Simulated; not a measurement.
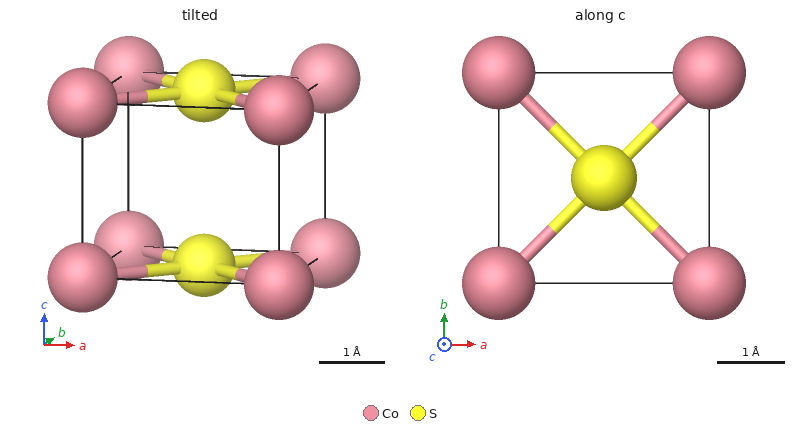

Ball-and-stick drawing of the structure, looking slightly off an axis and along the c axis. One conventional unit cell is framed, with atoms on its boundary repeated. Cell: a = 3.15 Å, b = 3.15 Å, c = 2.76 Å, α = 90.00°, β = 90.00°, γ = 90.00°.

The structure comes from a random cell made by a generator, so it need not be a real form of the compound. Earlier steps of the study, as a rule a relaxation of our own, may have changed the cell and positions, so they can lie some per cent off the listed ones. It was run through an electronic-structure code as a DFT input.

**State composition, symmetry and coordination.**

Formula: CoS. Space group: P4/mmm (No. 123). Lattice: primitive tetragonal. Content of the cell: 1 Co, 1 S (Z = 1). Co is coordinated by four S in a square planar arrangement at about 2.2 Å. About every S there are four Co in a square planar arrangement at about 2.2 Å. Not all metal-metal contacts are counted. The bonds build CoS layers parallel to (001).

Computed with an electronic-structure code, DFT PBE, scalar-relativistic, plane waves, PAW. Settings: a plane-wave cutoff of 420 eV, an 18×18×20 sampling of the Brillouin zone, Gaussian smearing of 0.1 eV, no spin polarisation (a spin-restricted run, not always the ground state).

**What does the calculation say: metal or gapped?**

A metal: bands cross the Fermi level.

**What charge does Bader's analysis assign to each element?**

Co +0.51 e; S -0.51 e.

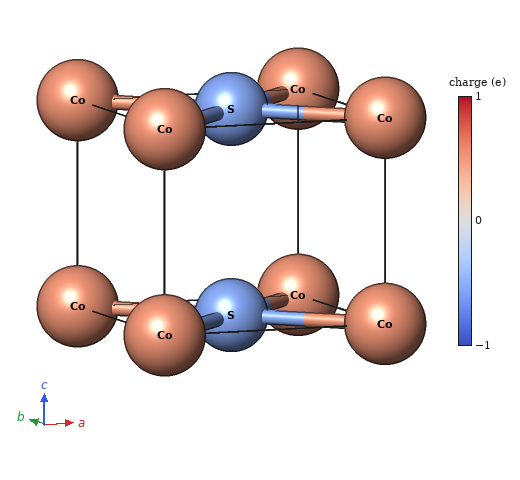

The atoms coloured by those charges. The run's cell of 2 atoms is drawn.

**Are forces and stress small enough to call this relaxed?**

Yes. All forces vanish to within 0.01 eV/Å. The pressure is 0.0 GPa, close to zero.

Cost: the PBE single point behind this (2 atoms in its input) took 30 s of wall time on one thread of AMD EPYC 9R14 (Zen 4), with a peak memory of 0.64 GiB. Command: `dft run input.yaml --threads 1 --pin off --max-ram 2560MiB --backend cpu --events-out ev --progress --plain --runs-dir out`. The host was shared, so the time is rough. The program was a development build.
